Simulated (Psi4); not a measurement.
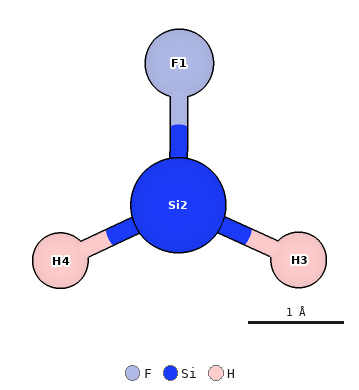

Fig. 1: The structure as given in the input (ball-and-stick view, seen on its broad side; atoms are numbered from 1 in the order of the input). Bond lengths as drawn: F–Si 1.62 Å and H–Si 1.45 Å.

## Property calculation of SiH₂F

- system: SiH₂F, multiplicity 2
- method: B3LYP/aug-cc-pVTZ, UKS (Psi4 1.11)

The geometry comes from this level: GFN2-xTB.

### Input file (job.dat)
```
memory 1600 MB

molecule m {
  0 2
  F      2.27823492     1.22367325    -0.80409736
  Si    -0.23083005    -0.50062624    -0.46651669
  H     -2.30533359     1.28221697    -0.49442794
  H      0.25792872    -2.00526398     1.76504199
  units au
  symmetry c1
}

set {
  basis                aug-cc-pVTZ
  reference            uks
  puream               true
  scf_type             pk
  dft_radial_points    99
  dft_spherical_points 590
  maxiter              150
}

energy_value, wavefunction = energy('b3lyp', return_wfn=True)
oeprop(wavefunction, 'DIPOLE', 'QUADRUPOLE', 'MULLIKEN_CHARGES', 'LOWDIN_CHARGES', title='B3LYP')
print_variables()
```

Hardware: 1 thread of Intel Xeon (Sapphire Rapids), 16 GiB of memory available, shared host.

Command:
```bash
psi4 job.dat job.out -n 1
```

### What the program printed
```
Psi4 1.11 release

   => Loading Basis Set <=

    Name: AUG-CC-PVTZ
    Role: ORBITAL
    Keyword: BASIS

         ---------------------------------------------------------
                                   SCF
                              UKS Reference
                        1 Threads,   1525 MiB Core
         ---------------------------------------------------------

  ==> Geometry <==

    Molecular point group: c1
    Full point group: C1

    Geometry (in Bohr), charge = 0, multiplicity = 2:

       Center              X                  Y                   Z               Mass
    ------------   -----------------  -----------------  -----------------  -----------------
         F            1.568686255151     1.049903519932    -0.252001597142    18.998403162730
         SI          -0.940378714849    -0.674395970068     0.085579072858    27.976926534650
         H           -3.014882254849     1.108447239932     0.057667822858     1.007825032230
         H           -0.451619944849    -2.179033710068     2.317137752858     1.007825032230

  Running in c1 symmetry.

  Rotational constants: A =      4.35364  B =      0.51877  C =      0.48208 [cm^-1]
  Rotational constants: A = 130518.98358  B =  15552.29057  C =  14452.38311 [MHz]
  Nuclear repulsion =   55.499457334423063

  Charge       = 0
  Multiplicity = 2
  Electrons    = 25
  Nalpha       = 13
  Nbeta        = 12

  ==> Algorithm <==

  SCF Algorithm Type is PK.
  DIIS enabled.
  MOM disabled.
  Fractional occupation disabled.
  Guess Type is SAD.
  Energy threshold   = 1.00e-06
  Density threshold  = 1.00e-06
  Integral threshold = 1.00e-12

  ==> Primary Basis <==

  Basis Set: AUG-CC-PVTZ
    Blend: AUG-CC-PVTZ
    Number of shells: 48
    Number of basis functions: 142
    Number of Cartesian functions: 164
    Spherical Harmonics?: true
    Max angular momentum: 3

  ==> DFT Potential <==

   => LibXC <=

    Version 7.1.2

   => Composite Functional: B3LYP <=

    B3LYP Hyb-GGA Exchange-Correlation Functional

    Deriv               =              1
    GGA                 =           TRUE
    Meta                =          FALSE

    Exchange Hybrid     =           TRUE
    MP2 Hybrid          =          FALSE

   => Exchange Functionals <=

    0.0800   Slater exchange
    0.7200         Becke 88

   => Exact (HF) Exchange <=

    0.2000               HF

   => Correlation Functionals <=

    0.1900   Vosko, Wilk & Nusair (VWN5_RPA)
    0.8100   Lee, Yang & Parr

   => LibXC Density Thresholds  <==

    XC_HYB_GGA_XC_B3LYP:  1.00E-15

   => Molecular Quadrature <=

    Radial Scheme          =       TREUTLER
    Pruning Scheme         =           NONE
    Nuclear Scheme         =       TREUTLER

    Blocking Scheme        =         OCTREE
    BS radius alpha        =              1
    Pruning alpha          =              1
    Radial Points          =             99
    Spherical Points       =            590
    Total Points           =         227562
    Total Blocks           =           1701
    Max Points             =            256
    Max Functions          =            142
    Weights Tolerance      =       1.00E-15

  ==> Integral Setup <==

  Using in-core PK algorithm.
   Calculation information:
      Number of atoms:                   4
      Number of AO shells:              48
      Number of primitives:            116
      Number of atomic orbitals:       164
      Number of basis functions:       142

      Integral cutoff                 1.00e-12
      Number of threads:                 1

  Performing in-core PK
  Using 103093562 doubles for integral storage.
  We computed 691622 shell quartets total.
  Whereas there are 692076 unique shell quartets.

  ==> DiskJK: Disk-Based J/K Matrices <==

    J tasked:                  Yes
    K tasked:                  Yes
    wK tasked:                  No
    Memory [MiB]:             1029
    Schwarz Cutoff:          1E-12

  Cached 12.5% of DFT collocation blocks in 0.104 [GiB].

  Minimum eigenvalue in the overlap matrix is 1.3911271740E-04.
  Reciprocal condition number of the overlap matrix is 1.8649691660E-05.
    Using symmetric orthogonalization.

  ==> Pre-Iterations <==

  SCF Guess: Superposition of Atomic Densities via on-the-fly atomic UHF (no occupation information).

   -------------------------
    Irrep   Nso     Nmo
   -------------------------
     A        142     142
   -------------------------
    Total     142     142
   -------------------------

  ==> Iterations <==

                        Total Energy        Delta E     RMS |[F,P]|

   @UKS iter SAD:  -390.16826315798835   -3.90168e+02   0.00000e+00
   @UKS iter   1:  -390.53361156462790   -3.65348e-01   3.34484e-03 ADIIS/DIIS
   @UKS iter   2:  -390.44042164887355    9.31899e-02   5.29836e-03 ADIIS/DIIS
   @UKS iter   3:  -390.60438906628514   -1.63967e-01   7.30792e-04 ADIIS/DIIS
   @UKS iter   4:  -390.60802366549859   -3.63460e-03   6.22006e-05 DIIS
   @UKS iter   5:  -390.60806190135162   -3.82359e-05   1.78599e-05 DIIS
   @UKS iter   6:  -390.60806560877057   -3.70742e-06   2.70227e-06 DIIS
   @UKS iter   7:  -390.60806575906730   -1.50297e-07   1.06109e-06 DIIS
   @UKS iter   8:  -390.60806577356993   -1.45026e-08   2.45106e-07 DIIS
  Energy and wave function converged.

  ==> Post-Iterations <==

   Electrons on quadrature grid:
      Nalpha   =   13.0000002246 ; deviation = 2.246e-07
      Nbeta    =   12.0000001263 ; deviation = 1.263e-07
      Ntotal   =   25.0000003508 ; deviation = 3.508e-07

   @Spin Contamination Metric:   1.575939248E-03
   @S^2 Expected:                7.500000000E-01
   @S^2 Observed:                7.515759392E-01
   @S   Expected:                5.000000000E-01
   @S   Observed:                5.000000000E-01

    Orbital Energies [Eh]
    ---------------------

    Alpha Occupied:

       1A    -66.180894     2A    -24.679744     3A     -5.323711
       4A     -3.685346     5A     -3.682813     6A     -3.679041
       7A     -1.190404     8A     -0.569013     9A     -0.461755
      10A     -0.456822    11A     -0.444044    12A     -0.369555
      13A     -0.227247

    Alpha Virtual:

      14A     -0.029556    15A     -0.005287    16A      0.022122
      17A      0.022792    18A      0.029543    19A      0.037840
      20A      0.056498    21A      0.073275    22A      0.088248
      23A      0.097697    24A      0.102359    25A      0.102790
      26A      0.160658    27A      0.172658    28A      0.186539
      29A      0.201759    30A      0.206831    31A      0.210136
      32A      0.217255    33A      0.230606    34A      0.241974
      35A      0.263993    36A      0.278700    37A      0.315884
      38A      0.332452    39A      0.351751    40A      0.352313
      41A      0.403188    42A      0.412606    43A      0.431680
      44A      0.438440    45A      0.456773    46A      0.477189
      47A      0.498115    48A      0.501351    49A      0.517841
      50A      0.517932    51A      0.542980    52A      0.546176
      53A      0.675364    54A      0.706529    55A      0.758401
      56A      0.798960    57A      0.828618    58A      0.854534
      59A      0.861402    60A      0.866332    61A      0.872997
      62A      0.901979    63A      0.927415    64A      0.931237
      65A      0.950688    66A      0.982660    67A      1.027208
      68A      1.040423    69A      1.082158    70A      1.088737
      71A      1.109464    72A      1.123800    73A      1.147593
      74A      1.150185    75A      1.196392    76A      1.202076
      77A      1.208299    78A      1.239421    79A      1.275385
      80A      1.302598    81A      1.311598    82A      1.371137
      83A      1.426575    84A      1.525003    85A      1.613695
      86A      1.648649    87A      1.701286    88A      1.734304
      89A      1.784928    90A      1.820076    91A      1.951285
      92A      2.099281    93A      2.469934    94A      2.606497
      95A      2.614972    96A      2.634039    97A      2.646541
      98A      2.670281    99A      2.692936   100A      2.736961
     101A      2.747514   102A      2.850019   103A      2.928100
     104A      2.957729   105A      3.107837   106A      3.206923
     107A      3.276502   108A      3.296291   109A      3.641402
     110A      3.677251   111A      3.707408   112A      3.731112
     113A      3.764446   114A      3.786866   115A      3.903820
     116A      3.951624   117A      4.010413   118A      4.081058
     119A      4.126207   120A      4.163733   121A      4.196305
     122A      4.306604   123A      4.352495   124A      4.355909
     125A      4.834451   126A      4.929607   127A      5.077508
     128A      5.231530   129A      6.113474   130A      8.306345
     131A      8.313423   132A      8.411360   133A      8.424962
     134A      8.607473   135A      8.616856   136A      8.663106
     137A      8.783593   138A      8.785245   139A      8.834955
     140A      8.855375   141A      8.939040   142A     13.639438

    Beta Occupied:

       1A    -66.177541     2A    -24.677438     3A     -5.319610
       4A     -3.680466     5A     -3.676712     6A     -3.675222
       7A     -1.185583     8A     -0.555214     9A     -0.453622
      10A     -0.450408    11A     -0.432368    12A     -0.361144

    Beta Virtual:

      13A     -0.108601    14A     -0.021766    15A     -0.003434
      16A      0.022290    17A      0.029855    18A      0.037235
      19A      0.043807    20A      0.063596    21A      0.080931
      22A      0.090467    23A      0.102107    24A      0.107101
      25A      0.108759    26A      0.164805    27A      0.173591
      28A      0.192945    29A      0.206244    30A      0.209017
      31A      0.212719    32A      0.218784    33A      0.232792
      34A      0.250383    35A      0.277860    36A      0.283392
      37A      0.320075    38A      0.350416    39A      0.358443
      40A      0.358612    41A      0.413128    42A      0.420206
      43A      0.442935    44A      0.446248    45A      0.477519
      46A      0.479693    47A      0.505052    48A      0.505264
      49A      0.523323    50A      0.527772    51A      0.550341
      52A      0.557914    53A      0.684823    54A      0.714351
      55A      0.765701    56A      0.803565    57A      0.830898
      58A      0.856495    59A      0.866735    60A      0.871073
      61A      0.880693    62A      0.906642    63A      0.934834
      64A      0.936201    65A      0.959371    66A      0.989161
      67A      1.031953    68A      1.044988    69A      1.083634
      70A      1.102480    71A      1.128702    72A      1.134408
      73A      1.151263    74A      1.158506    75A      1.207749
      76A      1.218770    77A      1.219991    78A      1.249600
      79A      1.289026    80A      1.323531    81A      1.330068
      82A      1.397494    83A      1.432576    84A      1.535326
      85A      1.627306    86A      1.660359    87A      1.712745
      88A      1.740099    89A      1.792986    90A      1.832378
      91A      1.957480    92A      2.103242    93A      2.491847
      94A      2.610852    95A      2.619100    96A      2.637376
      97A      2.647618    98A      2.671681    99A      2.698139
     100A      2.740188   101A      2.752070   102A      2.856746
     103A      2.931218   104A      2.962110   105A      3.113532
     106A      3.212532   107A      3.281690   108A      3.301083
     109A      3.644108   110A      3.684076   111A      3.713644
     112A      3.738935   113A      3.771973   114A      3.796096
     115A      3.910149   116A      3.960113   117A      4.017445
     118A      4.092462   119A      4.135093   120A      4.172378
     121A      4.206011   122A      4.313166   123A      4.361943
     124A      4.364347   125A      4.843607   126A      4.937229
     127A      5.079170   128A      5.234666   129A      6.121982
     130A      8.310420   131A      8.317649   132A      8.414704
     133A      8.428445   134A      8.610326   135A      8.621157
     136A      8.664598   137A      8.789637   138A      8.792136
     139A      8.842120   140A      8.856483   141A      8.942660
     142A     13.643309

    Final Occupation by Irrep:
              A
    DOCC [    12 ]
    SOCC [     1 ]
    NA   [    13 ]
    NB   [    12 ]

  @UKS Final Energy:  -390.60806577356993

   => Energetics <=

    Nuclear Repulsion Energy =             55.4994573344230631
    One-Electron Energy =                -652.0950220331687888
    Two-Electron Energy =                 231.9260656472302458
    DFT Exchange-Correlation Energy =     -25.9385667220544285
    Empirical Dispersion Energy =           0.0000000000000000
    VV10 Nonlocal Energy =                  0.0000000000000000
    Total Energy =                       -390.6080657735699333

  UHF NO Occupations:
  HONO-2 :   11  A 1.9998935
  HONO-1 :   12  A 1.9993937
  HONO-0 :   13  A 1.0000000
  LUNO+0 :   14  A 0.0006063
  LUNO+1 :   15  A 0.0001065
  LUNO+2 :   16  A 0.0000534
  LUNO+3 :   17  A 0.0000138

Computation Completed

Properties will be evaluated at   0.000000,   0.000000,   0.000000 [a0]

Properties computed using the SCF density matrix

 Multipole Moments:

 ------------------------------------------------------------------------------------
     Multipole            Electronic (a.u.)      Nuclear  (a.u.)        Total (a.u.)
 ------------------------------------------------------------------------------------

 L = 1.  Multiply by 2.5417464519 to convert [e a0] to [Debye]
 Dipole X            :          2.0232630           -2.5136279           -0.4903649
 Dipole Y            :          0.7718805           -1.0629984           -0.2911179
 Dipole Z            :         -1.1721589            1.3048982            0.1327393
 Magnitude           :                                                    0.5855144

 ------------------------------------------------------------------------------------

	total time  =         25 seconds =       0.42 minutes

Properties will be evaluated at   0.000000,   0.000000,   0.000000 [a0]

Properties computed using the B3LYP density matrix

 Multipole Moments:

 ------------------------------------------------------------------------------------
     Multipole            Electronic (a.u.)      Nuclear  (a.u.)        Total (a.u.)
 ------------------------------------------------------------------------------------

 L = 1.  Multiply by 2.5417464519 to convert [e a0] to [Debye]
 Dipole X            :          2.0232630           -2.5136279           -0.4903649
 Dipole Y            :          0.7718805           -1.0629984           -0.2911179
 Dipole Z            :         -1.1721589            1.3048982            0.1327393
 Magnitude           :                                                    0.5855144

 L = 2.  Multiply by 1.3450342976 to convert [e a0^2] to [Debye ang]
 Quadrupole XX       :        -58.4973916           43.8208345          -14.6765571
 Quadrupole XY       :        -21.7599235           21.3436068           -0.4163168
 Quadrupole XZ       :          5.8543921           -5.9048046           -0.0504125
 Quadrupole YY       :        -36.8978592           22.2648587          -14.6330005
 Quadrupole YZ       :          7.9977797           -8.1743944           -0.1766146
 Quadrupole ZZ       :        -20.4333186            6.0465291          -14.3867895
 Traceless XX        :        -19.8878684           19.7767604           -0.1111081
 Traceless YY        :          1.7116639           -1.7792154           -0.0675514
 Traceless ZZ        :         18.1762045          -17.9975450            0.1786595

 ------------------------------------------------------------------------------------
  Mulliken Charges: (a.u.)
   Center  Symbol    Alpha    Beta     Spin     Total
       1     F     4.76898  4.74484  0.02414 -0.51382
       2    SI     7.08376  6.25736  0.82640  0.65888
       3     H     0.57363  0.49890  0.07473 -0.07254
       4     H     0.57363  0.49890  0.07473 -0.07253

   Total alpha = 13.00000, Total beta = 12.00000, Total charge =  0.00000

  Lowdin Charges: (a.u.)
   Center  Symbol    Alpha    Beta     Spin     Total
       1     F     4.56133  4.46344  0.09789 -0.02477
       2    SI     6.94117  6.30438  0.63680  0.75445
       3     H     0.74874  0.61609  0.13266 -0.36483
       4     H     0.74875  0.61609  0.13266 -0.36485

  Total alpha = 13.00000, Total beta = 12.00000, Total charge =  0.00000

  Variable Map:
  ----------------------------------------------------------------------------
  "CURRENT ENERGY"              =>    -390.608065773570
  "CURRENT REFERENCE ENERGY"    =>    -390.608065773570
  "DD SOLVATION ENERGY"         =>       0.000000000000
  "DFT FUNCTIONAL TOTAL ENERGY" =>    -390.608065773570
  "DFT TOTAL ENERGY"            =>    -390.608065773570
  "DFT VV10 ENERGY"             =>       0.000000000000
  "DFT XC ENERGY"               =>     -25.938566722054
  "GRID ELECTRONS ALPHA"        =>      13.000000224551
  "GRID ELECTRONS BETA"         =>      12.000000126263
  "GRID ELECTRONS TOTAL"        =>      25.000000350814
  "NUCLEAR REPULSION ENERGY"    =>      55.499457334423
  "ONE-ELECTRON ENERGY"         =>    -652.095022033169
  "PCM POLARIZATION ENERGY"     =>       0.000000000000
  "PE ENERGY"                   =>       0.000000000000
  "SCF ITERATION ENERGY"        =>    -390.608065773570
  "SCF ITERATIONS"              =>       8.000000000000
  "SCF TOTAL ENERGY"            =>    -390.608065773570
  "TWO-ELECTRON ENERGY"         =>     231.926065647230
  "XC GRID RADIAL POINTS"       =>      99.000000000000
  "XC GRID SPHERICAL POINTS"    =>     590.000000000000
  "XC GRID TOTAL POINTS"        =>  227562.000000000000

  Array Variable Map:
  ----------------------------------------------------------------------------
  "B3LYP DIPOLE"                =>      -0.490364937977 ... 0.132739283042 1 by 3
  "B3LYP QUADRUPOLE"            =>     -14.676557087400 ... -14.386789535471 1 by 6
  "CURRENT DIPOLE"              =>      -0.490364937977 ... 0.132739283042 1 by 3
  "SCF DIPOLE"                  =>      -0.490364937977 ... 0.132739283042 1 by 3
  "SCF TOTAL ENERGIES"          =>    -390.168263157988 ... -390.608065773570 1 by 9

    Psi4 run time: 0:00:25.35
```

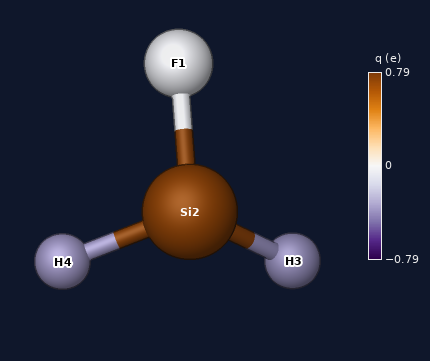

Fig. 2: Löwdin charges, as the colour of each atom (ball-and-stick view, seen at a tilt; atoms are numbered from 1 in the order of the input). By element: F −0.02, Si +0.75 and H −0.36 e.

### Results in brief

| quantity | value |
| --- | --- |
| outcome | converged |
| total energy | −390.608066 hartree |
| basis functions | 142 |
| ⟨S²⟩ | 0.752 |
| dipole moment | 1.49 D |
| wall time | 26 s |
| peak memory | 1.3 GiB |
